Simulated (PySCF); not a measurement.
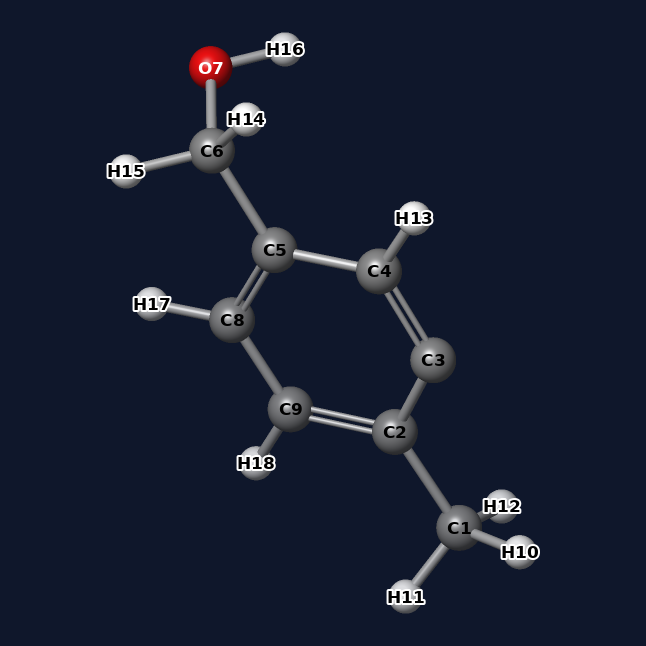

State: neutral, doublet. The geometry was computed by an optimisation with GFN2-xTB. No frequency run is at hand to confirm it as a minimum. Level of theory: UKS B3LYP, pcH-1 on C H O, non-relativistic (PySCF 2.14.0).

Give the isotropic hyperfine couplings (Fermi-contact term alone) of C1, C2, C3, C4, C5, C6, O7, C8, C9, H10, H11, H12, H13, H14, H15, H16, H17, H18.

```tsv
atom	isotope	a_iso (MHz)
C1	13C	27.2
C2	13C	14.5
C3	13C	381.9
C4	13C	13.3
C5	13C	41.3
C6	13C	4.4
O7	17O	−0.5
C8	13C	−6.5
C9	13C	42.2
H10	1H	−2.8
H11	1H	−1.8
H12	1H	−5.7
H13	1H	57.2
H14	1H	−0.4
H15	1H	4.3
H16	1H	0.1
H17	1H	5.8
H18	1H	20.2
```

The PySCF run behind this (18 atoms in its input) took 80 s on one thread of AMD EPYC 7B13, with a peak memory of 1.1 GiB. The host was shared with other jobs.
